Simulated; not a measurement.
# LiMgBr3 (model cell, started as cubic perovskite with Mg in the octahedra): a soft mode frozen in, part 2 of 3

Which phase does LiMgBr3 (model cell, started as cubic perovskite with Mg in the octahedra) fall into along its unstable mode, and how much energy does it gain?

DFT PBEsol, scalar-relativistic, plane waves, PAW; PAW set soft_1.

So far, highest frequency on the path or at a solved wavevector (cm⁻¹): step 2 (response at finite wavevector) 308. Also lowest frequency on the path (cm⁻¹): step 2 -176.

The structure was built from a prototype and need not be the compound's stable phase.

### 6. Relaxing from the distorted cell

Starting from the lowest point found, all atoms and the cell are let go, so that strain and other modes of the same symmetry can join in.

The input, input.yaml:

```yaml
crystal:
  lattice:
    - [5.2123358958, 0.0, 0.0]
    - [0.0, 5.2123358958, 0.0]
    - [0.0, 0.0, 5.2123358958]
  atoms:
    - { symbol: Li, position: [0.0, -0.1151115377, 0.0] }
    - { symbol: Mg, position: [0.5, 0.4981430116, 0.5] }
    - { symbol: Br, position: [0.5, 0.5053009412, 0.0] }
    - { symbol: Br, position: [0.5, -3.91048e-05, 0.5] }
    - { symbol: Br, position: [0.0, 0.5053009412, 0.5] }
kpoints:
  mp_grid: { grid: [6, 6, 6] }
hamiltonian:
  xc: pbesol
  pseudopotentials: { kind: paw, paw: { folder: soft_1 }, xc_functional: pbe }
scf:
  occupations: { method: fixed }
output:
  forces: true
  stress: true
  eigenvalues: true
relax:
  adjacent_minimum: "off"
  f_tol: 0.002
  max_steps: 120
  cell: { stress_tol: 0.03 }
```

The run is started by

```sh
dft run input.yaml --threads 8 --pin off --max-ram 16384MiB --backend cpu --events-out ev --progress --plain --runs-dir out
```

Numbers of over 12 decimals in the logs are rounded to 6 here.

What it wrote:

```text
[...]
Crystal: 5 atoms, lattice volume = 141.611 Å³
Basis set: ecut = 420 eV, 2777 PW (Γ), exchange–correlation on 72×72×72 points (8 copies of the dense FFT grid, shifted against one another)
Bands: 22, of which v1, the nominal top of the filled ones, is band 17 counted from 1 (16 counted from 0)
Symmetry: 8 space group operations
[...]
k-points: 40 of 216 (time reversal used)
[...]
SCF iter   1: F=—  HF=-10331.278711 eV  |F-HF|=—  |Δ(HF+E_count)|=         —  Δρ=3.53e-2  dr2=1.37e0  ethr=3.10e-3  ⟨swp⟩=4.6  Hψ=3968  notcnv=0  defer=109
[...]
SCF iter   8: F=-10330.835656 eV  HF=-10330.835656 eV  |F-HF|=1.66e-8  |Δ(HF+E_count)|=   3.52e-7  Δρ=1.62e-6  dr2=7.31e-9  ethr=2.94e-10  ⟨swp⟩=10.5  Hψ=4869  notcnv=0
SCF 1 converged in 8 iterations: F = -10330.835656 eV  dr2 = 7.31e-9
[...]
relax step   1: F+E_penalty+E_count = -10330.83565597 eV  Δ(F+E_penalty+E_count) = +0.000e0 eV  max|allowed force component| = 3.837e-1 eV/Å  Δτ_max = 0.0000 Å  P = +0.075 GPa  Ω = 141.611 Å³  (8 SCF iters, dr2 threshold 1.00e-7 eV, accepted)
Crystal: 5 atoms, lattice volume = 142.663 Å³
Basis set: ecut = 420 eV, 2801 PW (Γ), exchange–correlation on 72×72×72 points (8 copies of the dense FFT grid, shifted against one another)
[...]
iter 1 solved again at ethr=6.60e-5 eV; its pass at ethr=3.10e-3 eV (dr2=2.25e-2 eV) is discarded
[...]
SCF iter   5: F=-10330.948301 eV  HF=-10330.948301 eV  |F-HF|=2.45e-7  |Δ(HF+E_count)|=   8.67e-6  Δρ=1.29e-5  dr2=4.61e-7  ethr=1.47e-9  ⟨swp⟩=9.2  Hψ=5776  notcnv=0
SCF 2 converged in 5 iterations: F = -10330.948301 eV  dr2 = 4.61e-7
relax step   2: F+E_penalty+E_count = -10330.94830088 eV  Δ(F+E_penalty+E_count) = -1.126e-1 eV  max|allowed force component| = 4.388e-1 eV/Å  Δτ_max = 0.1925 Å  P = -0.033 GPa  Ω = 142.663 Å³  energy of the carried Pulay correction = -5.931e-5 eV  (5 SCF iters, dr2 threshold 5.00e-7 eV, accepted)
Crystal: 5 atoms, lattice volume = 143.481 Å³
[...]
SCF iter   5: F=-10331.059339 eV  HF=-10331.059339 eV  |F-HF|=5.47e-7  |Δ(HF+E_count)|=   1.30e-5  Δρ=1.28e-5  dr2=4.67e-7  ethr=1.47e-9  ⟨swp⟩=11.6  Hψ=5394  notcnv=0
SCF 3 converged in 5 iterations: F = -10331.059339 eV  dr2 = 4.67e-7
relax step   3: F+E_penalty+E_count = -10331.05933907 eV  Δ(F+E_penalty+E_count) = -1.110e-1 eV  max|allowed force component| = 4.024e-1 eV/Å  Δτ_max = 0.1965 Å  P = -0.048 GPa  Ω = 143.481 Å³  energy of the carried Pulay correction = -1.051e-4 eV  (5 SCF iters, dr2 threshold 5.00e-7 eV, accepted)
[... from here on, the SCF cycles and remarks between the steps are left out ...]
relax step   4: F+E_penalty+E_count = -10331.15642872 eV  Δ(F+E_penalty+E_count) = -9.709e-2 eV  max|allowed force component| = 2.925e-1 eV/Å  Δτ_max = 0.1946 Å  P = +0.165 GPa  Ω = 143.512 Å³  energy of the carried Pulay correction = -1.069e-4 eV  (5 SCF iters, dr2 threshold 5.00e-7 eV, accepted)
relax step   5: F+E_penalty+E_count = -10331.21706576 eV  Δ(F+E_penalty+E_count) = -6.064e-2 eV  max|allowed force component| = 1.646e-1 eV/Å  Δτ_max = 0.1975 Å  P = -0.009 GPa  Ω = 145.859 Å³  energy of the carried Pulay correction = -2.369e-4 eV  (5 SCF iters, dr2 threshold 5.00e-7 eV, accepted)
relax step   6: F+E_penalty+E_count = -10331.23021701 eV  Δ(F+E_penalty+E_count) = -1.315e-2 eV  max|allowed force component| = 3.024e-1 eV/Å  Δτ_max = 0.1950 Å  P = +0.105 GPa  Ω = 146.497 Å³  energy of the carried Pulay correction = -2.719e-4 eV  (5 SCF iters, dr2 threshold 5.00e-7 eV, accepted)
relax step   7: F+E_penalty+E_count = -10331.25452732 eV  Δ(F+E_penalty+E_count) = -2.431e-2 eV  max|allowed force component| = 9.680e-3 eV/Å  Δτ_max = 0.2000 Å  P = +0.145 GPa  Ω = 146.856 Å³  energy of the carried Pulay correction = -2.915e-4 eV  (5 SCF iters, dr2 threshold 5.00e-7 eV, accepted)
relax step   8: F+E_penalty+E_count = -10331.25881585 eV  Δ(F+E_penalty+E_count) = -4.289e-3 eV  max|allowed force component| = 1.621e-2 eV/Å  Δτ_max = 0.0831 Å  P = -0.042 GPa  Ω = 147.915 Å³  energy of the carried Pulay correction = -3.491e-4 eV  (5 SCF iters, dr2 threshold 2.72e-7 eV, accepted)
relax step   9: F+E_penalty+E_count = -10331.25952179 eV  Δ(F+E_penalty+E_count) = -7.059e-4 eV  max|allowed force component| = 1.528e-2 eV/Å  Δτ_max = 0.0535 Å  P = -0.021 GPa  Ω = 147.949 Å³  energy of the carried Pulay correction = -3.509e-4 eV  (6 SCF iters, dr2 threshold 1.64e-8 eV, accepted)
relax step  10: F+E_penalty+E_count = -10331.26000836 eV  Δ(F+E_penalty+E_count) = -4.866e-4 eV  max|allowed force component| = 5.819e-3 eV/Å  Δτ_max = 0.0573 Å  P = -0.017 GPa  Ω = 148.075 Å³  energy of the carried Pulay correction = -3.577e-4 eV  (6 SCF iters, dr2 threshold 1.46e-8 eV, accepted)
relax step  11: F+E_penalty+E_count = -10331.26021063 eV  Δ(F+E_penalty+E_count) = -2.023e-4 eV  max|allowed force component| = 8.830e-3 eV/Å  Δτ_max = 0.0459 Å  P = -0.005 GPa  Ω = 148.102 Å³  energy of the carried Pulay correction = -3.592e-4 eV  (6 SCF iters, dr2 threshold 5.55e-9 eV, accepted)
relax step  12: F+E_penalty+E_count = -10331.26029951 eV  Δ(F+E_penalty+E_count) = -8.888e-5 eV  max|allowed force component| = 3.483e-3 eV/Å  Δτ_max = 0.0397 Å  P = +0.003 GPa  Ω = 148.122 Å³  energy of the carried Pulay correction = -3.602e-4 eV  (6 SCF iters, dr2 threshold 4.87e-9 eV, accepted)
relax step  13: F+E_penalty+E_count = -10331.26032198 eV  Δ(F+E_penalty+E_count) = -2.247e-5 eV  max|allowed force component| = 2.260e-3 eV/Å  Δτ_max = 0.0349 Å  P = -0.007 GPa  Ω = 148.214 Å³  energy of the carried Pulay correction = -3.652e-4 eV  (7 SCF iters, dr2 threshold 7.58e-10 eV, accepted)
relax step  14: F+E_penalty+E_count = -10331.26030093 eV  Δ(F+E_penalty+E_count) = +2.105e-5 eV  max|allowed force component| = 1.981e-2 eV/Å  Δτ_max = 0.0498 Å  P = -0.005 GPa  Ω = 148.247 Å³  energy of the carried Pulay correction = -3.670e-4 eV  (7 SCF iters, dr2 threshold 3.19e-10 eV, rejected (line search))
relax step  15: F+E_penalty+E_count = -10331.26033865 eV  Δ(F+E_penalty+E_count) = -1.667e-5 eV  max|allowed force component| = 3.261e-4 eV/Å  Δτ_max = 0.0242 Å  P = +0.004 GPa  Ω = 148.179 Å³  energy of the carried Pulay correction = -3.633e-4 eV  (8 SCF iters, accepted)
relax step  16: F+E_penalty+E_count = -10331.26033811 eV  Δ(F+E_penalty+E_count) = +5.364e-7 eV  max|allowed force component| = 1.489e-3 eV/Å  Δτ_max = 0.0197 Å  P = -0.004 GPa  Ω = 148.236 Å³  energy of the carried Pulay correction = -3.664e-4 eV  (7 SCF iters, accepted)
relax step  17: F+E_penalty+E_count = -10331.26034022 eV  Δ(F+E_penalty+E_count) = -2.114e-6 eV  max|allowed force component| = 6.906e-4 eV/Å  Δτ_max = 0.0072 Å  P = -0.001 GPa  Ω = 148.222 Å³  energy of the carried Pulay correction = -3.657e-4 eV  (7 SCF iters, accepted)
relax step  18: F+E_penalty+E_count = -10331.26034068 eV  Δ(F+E_penalty+E_count) = -4.573e-7 eV  max|allowed force component| = 2.429e-4 eV/Å  Δτ_max = 0.0107 Å  P = -0.000 GPa  Ω = 148.224 Å³  energy of the carried Pulay correction = -3.658e-4 eV  (7 SCF iters, accepted)
[...]
SCF iter   7: F=-10331.260726 eV  HF=-10331.260726 eV  |F-HF|=3.64e-11  |Δ(HF+E_count)|=  3.87e-10  Δρ=6.30e-8  dr2=1.49e-11  ethr=1.00e-12  ⟨swp⟩=12.4  Hψ=6066  notcnv=0
SCF 19 converged in 7 iterations: F = -10331.260726 eV  dr2 = 1.49e-11
relax step  19: F+E_penalty+E_count = -10331.26072564 eV  Δ(F+E_penalty+E_count) = -3.850e-4 eV  max|allowed force component| = 2.427e-4 eV/Å  Δτ_max = 0.0000 Å  P = +0.001 GPa  Ω = 148.224 Å³  stress off target by 1.19e-3 GPa  SCF on the basis re-selected at this cell (its energy is not comparable with the rows above)  (7 SCF iters)
basis re-selected at this cell: Δ(F+E_penalty+E_count) = -3.850e-4 eV, ΔP = +0.001 GPa vs the last step (what re-selecting the basis moved, of the pressure what is left beyond the Pulay correction that the steps carried, after the strain that the cell walked since its last selection, with what the two solves' SCF thresholds leave and, on support functions, any second-order correction that the steps lacked; it is no m [...]
SCF converged after 7 iterations
Free energy (F): -10331.260726 eV
[...]
Internal energy: -10331.260726 eV  (E = F + TS)
E sigma→0 (E₀):  -10331.260726 eV
Fermi energy:    1.525304 eV
[...]
--- Forces (eV/Å), atoms counted from 1 ---
  atom   1  Li    -0.00000000    -0.00003269    -0.00000000
  atom   2  Mg     0.00000000     0.00014286     0.00000000
  atom   3  Br    -0.00000000     0.00006658     0.00000000
  atom   4  Br    -0.00000000    -0.00024255    -0.00000000
  atom   5  Br     0.00000000     0.00006658    -0.00000000
  max |Σ_I F_I| component: 7.74e-7 eV/Å
--- Stress (GPa, compression-positive) ---
        0.001192       0.000000       0.000000
        0.000000      -0.000642       0.000000
        0.000000       0.000000       0.001192
  P = ⅓ Tr σ = 0.0006 GPa (0.006 kbar)
--- Band table (eV; the first three rows and the last of 40) ---
  k-point 0: bands = [... 13 lower, 0.2667, 0.6810, 1.1077, 1.1077, 3.8591, 5.4519, 7.6734, 8.4120, ... 1 higher]
  k-point 1: bands = [... 13 lower, 0.1957, 0.6183, 0.9092, 1.1110, 4.3300, 5.7217, 8.0086, 8.5013, ... 1 higher]
  k-point 2: bands = [... 13 lower, -0.0317, 0.5591, 0.6458, 1.1180, 5.3302, 6.4814, 8.5045, 8.6781, ... 1 higher]
  k-point 39: bands = [... 13 lower, 0.2478, 0.3023, 1.5253, 1.5253, 5.8211, 6.5228, 6.5228, 7.3736, ... 1 higher]
--- Relaxed structure (18 steps of the walk, 17 accepted, 1 SCFs on fresh bases) ---
  F+E_penalty+E_count = -10331.26072564 eV   max|allowed force component| = 2.427e-4 eV/Å   (the final SCF, on the basis selected at the relaxed cell)
  cell:  # Å, volume = 148.2243 Å³
    - [5.345011, 0, 0.0]
    - [0, 5.188267, 0.0]
    - [0.0, 0.0, 5.345011]
  atoms:
    - { symbol: Li, position: [0, -0.412913, 0.0] }
    - { symbol: Mg, position: [0.5, 0.575428, 0.5] }
    - { symbol: Br, position: [0.5, 0.577510, 0.0] }
    - { symbol: Br, position: [0.5, 0.076060, 0.5] }
    - { symbol: Br, position: [0, 0.577510, 0.5] }
```

Elapsed: 27 s, on 8 threads of Arm Neoverse V2, shared host; peak memory 0.55 GiB.

Relaxation path:

```tsv
step	energy less that of the first step (eV)	largest force component (eV/Å)	pressure (GPa)	volume (Å³)
1	0.0000	0.3837	0.07	141.61
2	-0.1126	0.4388	-0.03	142.66
3	-0.2237	0.4024	-0.05	143.48
4	-0.3208	0.2925	0.17	143.51
5	-0.3814	0.1646	-0.01	145.86
6	-0.3946	0.3024	0.10	146.50
7	-0.4189	0.0097	0.15	146.86
8	-0.4232	0.0162	-0.04	147.92
9	-0.4239	0.0153	-0.02	147.95
10	-0.4244	0.0058	-0.02	148.08
11	-0.4246	0.0088	-0.01	148.10
12	-0.4246	0.0035	0.00	148.12
13	-0.4247	0.0023	-0.01	148.21
14	-0.4246	0.0198	0.00	148.25
15	-0.4247	0.0003	0.00	148.18
16	-0.4247	0.0015	0.00	148.24
17	-0.4247	0.0007	0.00	148.22
18	-0.4247	0.0002	0.00	148.22
19*	-0.4251	0.0002	0.00	148.22
```

Relaxation steps marked * repeat the geometry before them on a plane-wave basis chosen anew for their cell, so energy and pressure can jump there. Relaxation step 14 was tried and not accepted.

The run keeps the 8 symmetry operations that it works with, so distortions that break them were not tested.

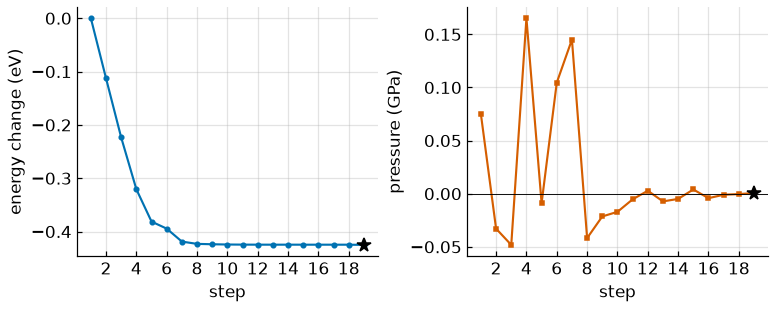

Energy and pressure along the relaxation. Stars mark steps on a basis chosen anew.

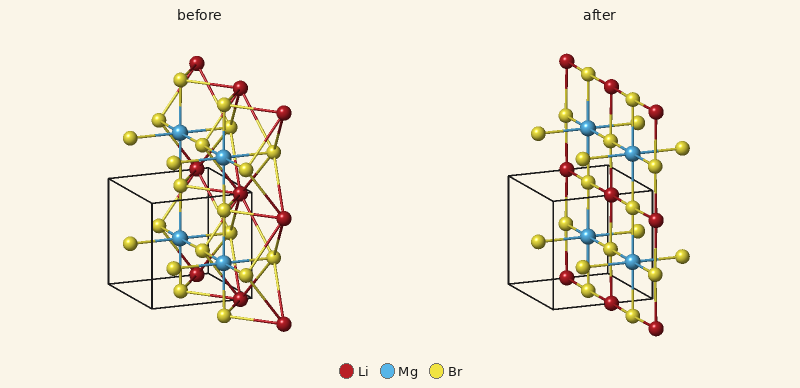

Before and after, at one scale.

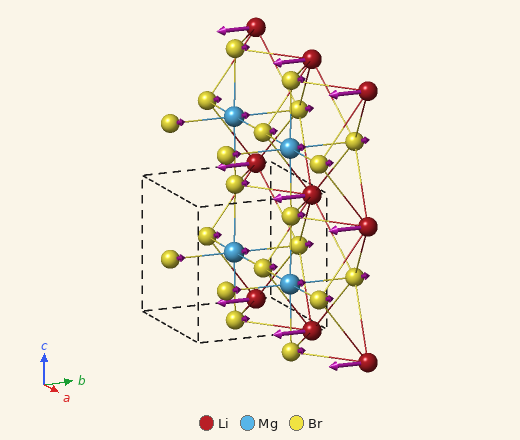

Displacements in the relaxation, scaled, measured against the changing cell; the longest in the cell stands for 1.55 Å. 2×1×2 cells are drawn. Some periodic images of atoms are drawn too.

```tsv
conventional cell, symmetrised	before	after	change
a (Å)	5.212	5.345	+2.5 %
b (Å)	5.212	5.345	+2.5 %
c (Å)	5.212	5.188	-0.5 %
volume (Å³/atom)	28.32	29.64	+4.7 %
```

The atoms that moved most (Å, as changes of fractional coordinates times the final cell):

```tsv
atom	dx	dy	dz	length
Li1	0.000	-1.545	0.000	1.545
Mg2	0.000	0.401	0.000	0.401
Br4	0.000	0.395	0.000	0.395
Br3	0.000	0.375	0.000	0.375
Br5	0.000	0.375	0.000	0.375
```

The relaxed structure:

```xyz
5
Lattice="5.3450 0.0000 0.0000 0.0000 5.1883 0.0000 0.0000 0.0000 5.3450" Properties=species:S:1:pos:R:3 pbc="T T T"
Li    0.0000   -2.1423    0.0000
Mg    2.6725    2.9855    2.6725
Br    2.6725    2.9963    0.0000
Br    2.6725    0.3946    2.6725
Br    0.0000    2.9963    2.6725
```

Numbers from this step:

| Quantity | Value |
| --- | --- |
| pressure | 5.81e-4 GPa |
| gap on the k-mesh | 2.334 eV |
| volume per atom | 29.64 Å³ |

The distorted start has space group P4mm; the relaxation ends in P4mm.

### 7. The new phase in its own primitive cell

The relaxed structure is symmetrised, reduced to its primitive cell and relaxed tightly, as its phonons need.

input.yaml, the sections that differ from step 6:

```yaml
crystal:
  lattice:
    - [5.3450105373, 0.0, 0.0]
    - [0.0, 5.3450105373, 0.0]
    - [0.0, 0.0, 5.1882669135]
  atoms:
    - { symbol: Li, position: [0.0, 0.0, 0.4129132136] }
    - { symbol: Mg, position: [0.5, 0.5, 0.4245721509] }
    - { symbol: Br, position: [0.5, 0.0, 0.4224901308] }
    - { symbol: Br, position: [0.5, 0.5, 0.9239401224] }
    - { symbol: Br, position: [0.0, 0.5, 0.4224901308] }
relax:
  adjacent_minimum: "off"
  f_tol: 0.001
  max_steps: 60
  cell: { stress_tol: 0.01 }
# kpoints, hamiltonian, scf, output: as in step 6
```

What it wrote:

```text
[...]
Crystal: 5 atoms, lattice volume = 148.224 Å³
Basis set: ecut = 420 eV, 2913 PW (Γ), exchange–correlation on 72×72×72 points (8 copies of the dense FFT grid, shifted against one another)
Bands: 22, of which v1, the nominal top of the filled ones, is band 17 counted from 1 (16 counted from 0)
Symmetry: 8 space group operations
[...]
k-points: 40 of 216 (time reversal used)
[...]
cell:  # Å, volume = 148.2243 Å³
    - [5.3450105373, 0.0, 0.0]
    - [0.0, 5.3450105373, 0.0]
    - [0.0, 0.0, 5.1882669135]
  atoms:
    - { symbol: Li, position: [0.0, 0.0, 0.412913] }
    - { symbol: Mg, position: [0.500000, 0.500000, 0.424572] }
    - { symbol: Br, position: [0.500000, 0.0, 0.422490] }
    - { symbol: Br, position: [0.500000, 0.500000, 0.923940] }
    - { symbol: Br, position: [0.0, 0.500000, 0.422490] }
[key lines of the parts left out:]
SCF converged after 7 iterations
Free energy (F): -10331.260726 eV
Fermi energy:    1.525307 eV
P = ⅓ Tr σ = 0.0006 GPa (0.006 kbar)
```

The job ended after 3.5 s (8 threads; peak memory 0.52 GiB).

Little changed from the start: no atom moved by 0.005 Å and no cell edge by 0.1 %.

Numbers from this step:

```yaml
pressure: 5.80e-4 GPa
direct_gap_on_mesh: 2.751 eV
```

The largest force component left is 0.24 meV/Å and the pressure is 0.001 GPa, within the tolerances set. The cell now holds 29.64 Å³/atom.

[end of part 2 of 3]

[Logs are printed without paths, hosts, clocks, repeated set-up lines and the standing remarks that a program may print on its own settings, such as how far it seeks lower states.]

[Hosts, paths, dates, database ids (printed as entryN), source tags and the programs' standing remarks are cut or masked in the printed files.]
